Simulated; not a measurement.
# C$_{6}$H$_{3}$FTi: what the fields show

```xyz
11

C    -0.2574    0.2696    3.0176
C     0.0868   -0.0103    1.8739
C     0.9911    1.2571   -0.9717
C     1.1990    2.3106   -1.5649
C    -1.8501   -1.9296   -1.4446
C    -0.9022   -1.3758   -0.8971
F     2.0317   -1.4619   -0.0033
Ti    0.6330   -0.4561    0.0002
H    -0.5618    0.5168    4.0211
H     1.3791    3.2366   -2.0854
H    -2.6841   -2.4138   -1.9250
```

Geometry: PBE0-D4/def2-SVP.

The calculation used isolated molecule in a Gaussian basis; Kohn-Sham density functional theory, functional PBE0.

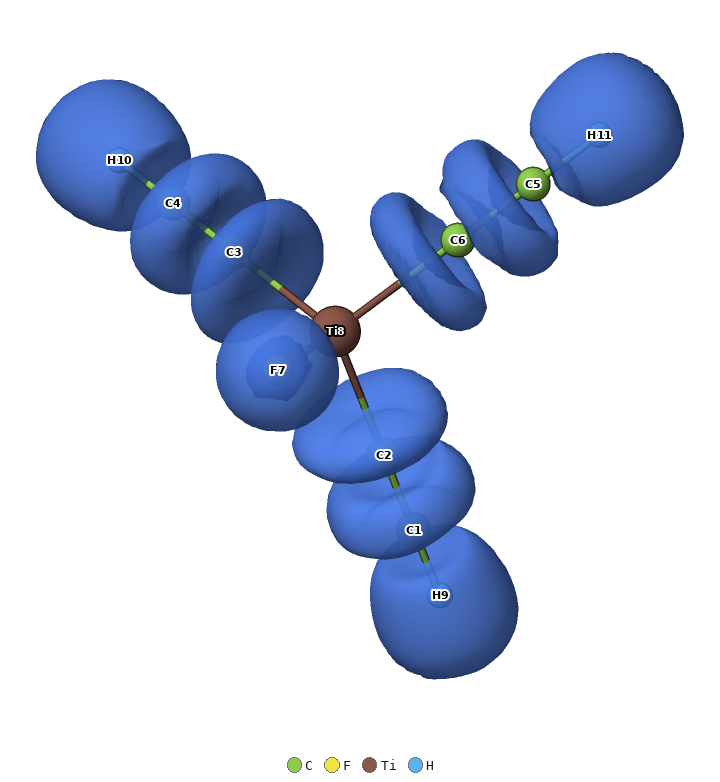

Figure 1. Isosurface of the electron localisation function at 0.75 (blue), seen at a tilt. Only the valence region is drawn (cores and ρ < 0.01 e/Å³ removed).

Where are the electrons localised?

Answer. At this value the surface marks out three regions between bonded C–C atoms (shared pairs), three regions around hydrogen nuclei, three lobes of the valence shell of C pointing towards Ti (polar bonds) and one region wrapped around F (its valence shell).


C–C (1.23 Å): the ELF peaks at about 0.85 between the atoms: a short, multiple covalent bond. Ti–F (1.72 Å): the ELF peaks at about 0.85 in the valence shell of F, 0.5 Å from its nucleus, and drops to about 0.25 between the two atoms.

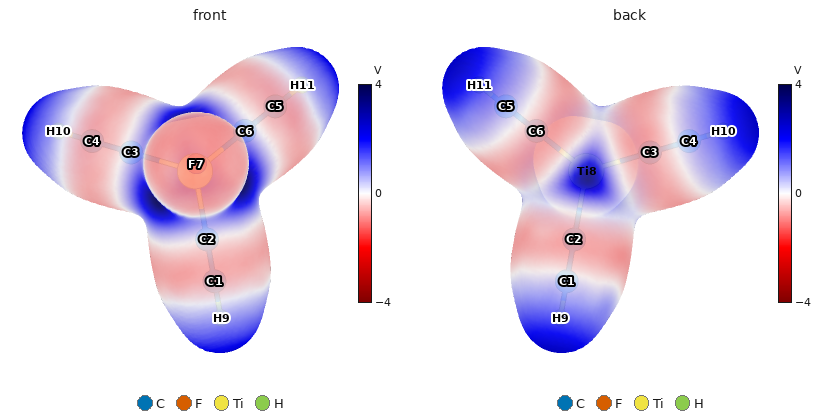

Figure 2. The molecular electrostatic potential painted on the density surface at 0.004 e/bohr³, seen from the front and from behind; red is negative and blue positive.

Which sites attract a positive test charge, and which a negative one?

Answer. A positive charge is drawn to the negative regions and a negative charge to the positive ones. The most negative region (about −0.9 V, or −21 kcal/mol for a unit charge) lies over F7, the most positive (about +3.6 V, or +83 kcal/mol for a unit charge) over Ti8.

What dipole moment does the calculation give?

Answer. Its dipole moment is 1.89 D.

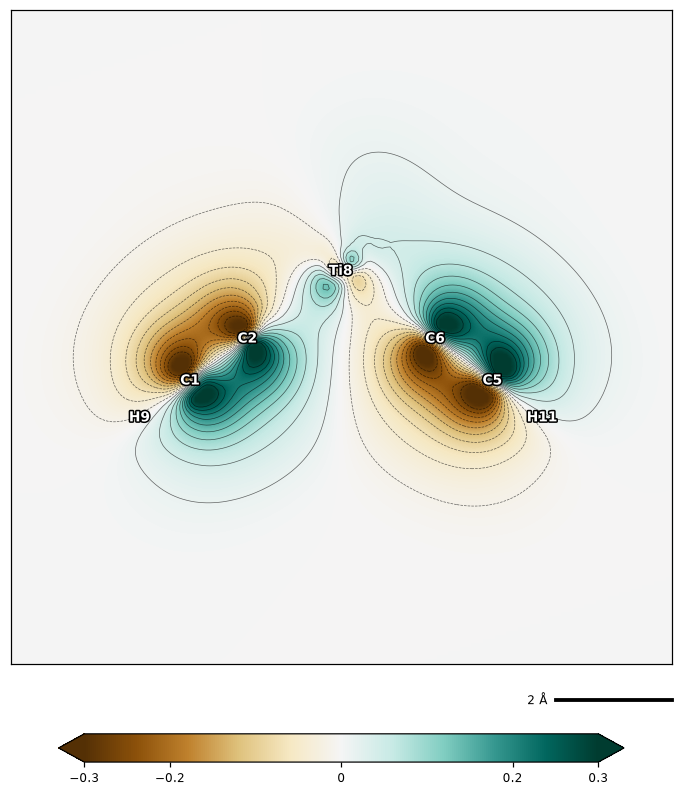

Figure 3. The HOMO−1 on the plane of atoms C2, Ti8 and C6 (values in Å⁻³ᐟ²; the overall sign is arbitrary).

Describe this orbital and give its energy.

Answer. By Hirshfeld shares it lies mainly on C1 (about 25 %), C2 (about 25 %), C4 (about 10 %), C5 (about 10 %), C3 (about 10 %) and C6 (about 10 %). It is one of a degenerate set, so its orientation is arbitrary. Its energy is −8.45 eV.

Timing: the run behind this (11 atoms in its input) needed 9 s (wall time) on 2 threads of Arm Neoverse V2. Command: `dft run input.yaml --threads 2 --pin off --max-ram 6090MiB --events-out events.jsonl --progress --plain --runs-dir runs`. The host was shared with other jobs. The program was a development build.
